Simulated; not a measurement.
## Electronic structure of C₃H₃ClFGaO₂ in real space

Input

```
crystal:
  periodic: [false, false, false]
  atoms:
    - {symbol: F, position_ang: [-1.436948, -2.609735, -0.193978]}
    - {symbol: Ga, position_ang: [-0.742102, -1.230697, -1.009675]}
    - {symbol: Cl, position_ang: [-0.825829, -1.092643, -3.128696]}
    - {symbol: O, position_ang: [-1.443665, 0.334754, -0.185634]}
    - {symbol: C, position_ang: [-0.745012, 1.101508, 0.543269]}
    - {symbol: C, position_ang: [0.602394, 0.966055, 0.851318]}
    - {symbol: C, position_ang: [1.396145, -0.072490, 0.382180]}
    - {symbol: O, position_ang: [1.039508, -1.026797, -0.372451]}
    - {symbol: H, position_ang: [-1.285647, 1.955808, 0.962127]}
    - {symbol: H, position_ang: [1.057770, 1.708830, 1.490866]}
    - {symbol: H, position_ang: [2.448687, -0.091694, 0.681072]}
basis:
  gaussian: {orbitals: def2-TZVPP}
hamiltonian: {xc: pbe0, dispersion: d4}
output: {orbitals: {seedname: orbitals}}
```

Run with:

```sh
dft run in.yaml --threads 2 --pin off --events-out ev --progress --plain --max-ram 32768MiB --backend cuda --devices 0, --max-vram 18GiB
```

Geometry: PBE0-D4/def2-TZVP.

Level of theory: RKS PBE0-D4/def2-TZVPP.

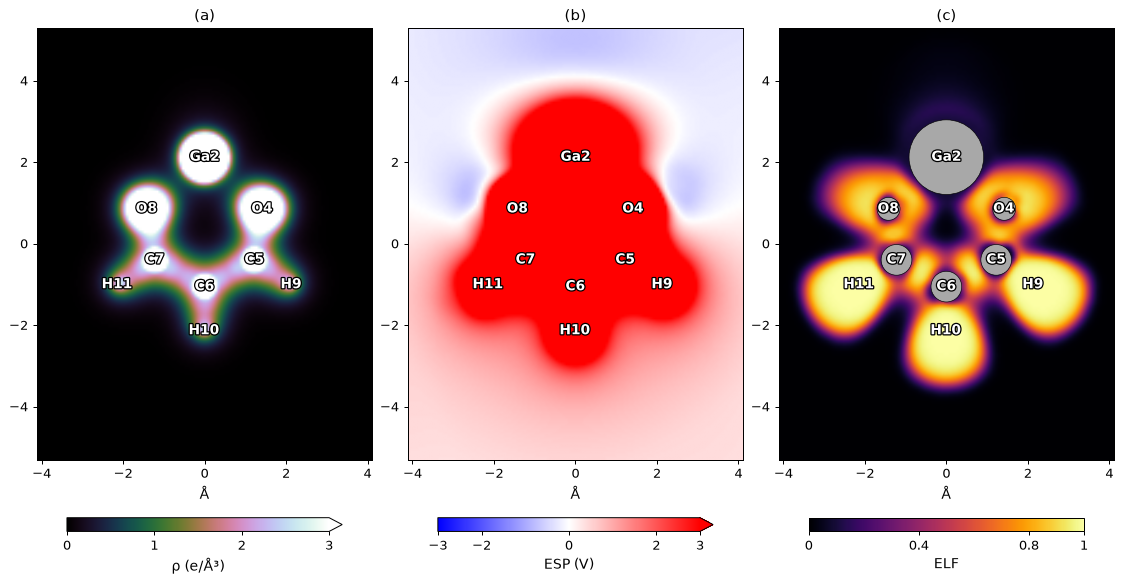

Figure 1. (a) electron density; (b) electrostatic potential; (c) ELF on the plane of atoms O4, C5 and C6. Grey discs cover the atomic cores in the ELF map.

### What do the fields say about this system?

- The plane passes through Ga, O, C and H nuclei.
- C–O (1.27 Å): the density is about 2.9 e/Å³ at the midpoint; the ELF peaks at about 0.90 between the atoms; a polar covalent bond.
- C–C (1.39 Å): the density is about 2.2 e/Å³ at the midpoint; the ELF peaks at about 0.95 between the atoms, as expected for localised, covalent bonding.
- Ga–O (1.90 Å): ρ is about 0.7 e/Å³ halfway; the ELF peaks at about 0.90 in the valence shell of O, 0.6 Å from its nucleus, and is about 0.25 at the midpoint.
- C–H (1.08 Å): the density is about 2.1 e/Å³ at the midpoint; the ELF climbs to about 1 towards the hydrogen, as it does in any bond to H (a covalent bond by its length).
- The ELF also peaks beside O4 and O8, away from the bonds: lone-pair regions.
- In this plane, outside the dense part of the molecule, the potential is most negative (−0.8 V) near O4 and O8.

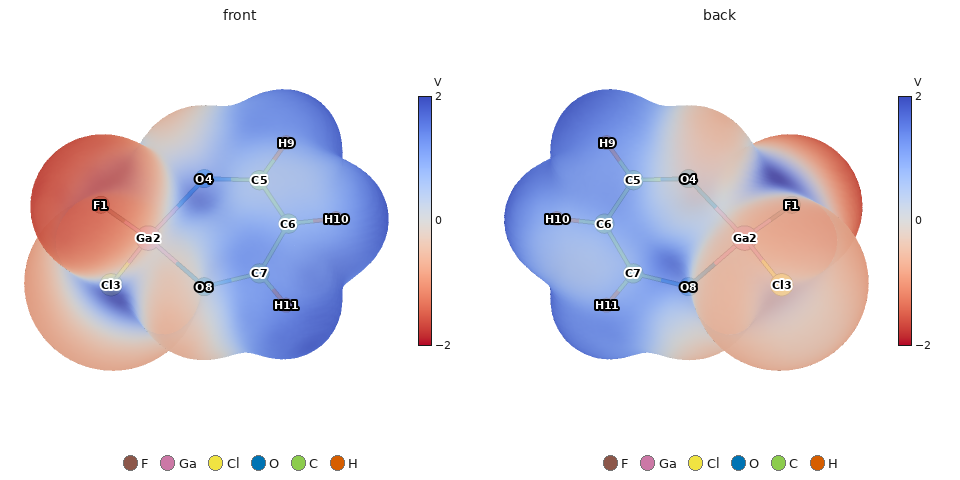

Figure 2. The molecular electrostatic potential painted on the density surface at 0.002 e/bohr³, seen from the front and from behind; the colour scale runs from red (negative) to blue (positive).

### Describe the electrostatic potential map.

The most negative region (about −1.6 V) lies over F1, the most positive (about +1.8 V) over Ga2, H9, H10 and H11.

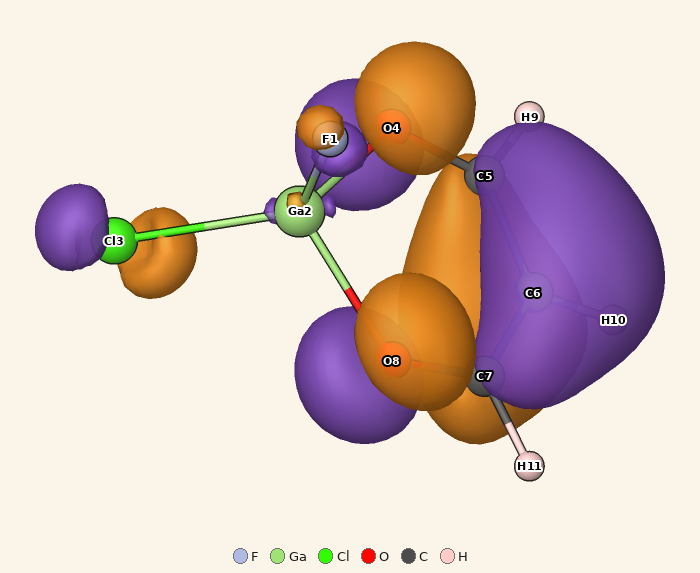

Figure 3. The HOMO at ±0.1 Å⁻³ᐟ² (orange and purple are the two phases), seen at a tilt.

### What is the character of this orbital?

By Hirshfeld shares it lies mainly on C6 (about 35 %), O4 (about 15 %), O8 (about 15 %), C5 (about 10 %) and C7 (about 10 %). Its energy is −8.26 eV.

Run time: the PBE0-D4/def2-TZVPP single point behind this (11 atoms in its input) needed 9.5 s on one NVIDIA H100 GPU, with 2 threads of AMD EPYC 7R13. The host and GPU were shared, so the time is rough. The program was a development build.
